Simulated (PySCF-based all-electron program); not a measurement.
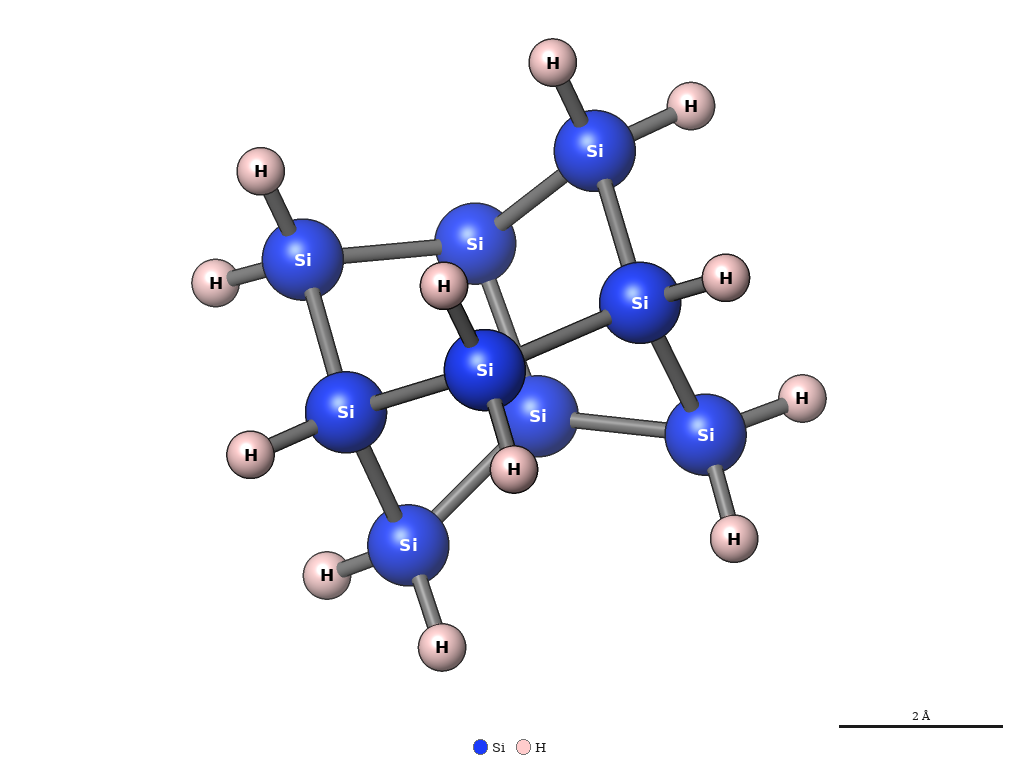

The picture comes from a calculation with PySCF-based all-electron program.

The picture shows a molecular structure as a ball-and-stick model. Every bond is drawn as one stick, whatever its order.

Geometry: a fixed input geometry, not necessarily a minimum.

What does the picture show?

Formula Si9H12. Its SMILES string is `[SiH2]1[Si]2=[Si]3[SiH2][Si@H]([SiH2]2)[SiH2][Si@H]1[SiH2]3`. Independent rings (smallest set): 2 of 5 members, 1 of 6 members. Among its groups: Si–H bond. Coordination, clear cases only: 1 Si trigonal pyramidal; 3 Si tetrahedral.
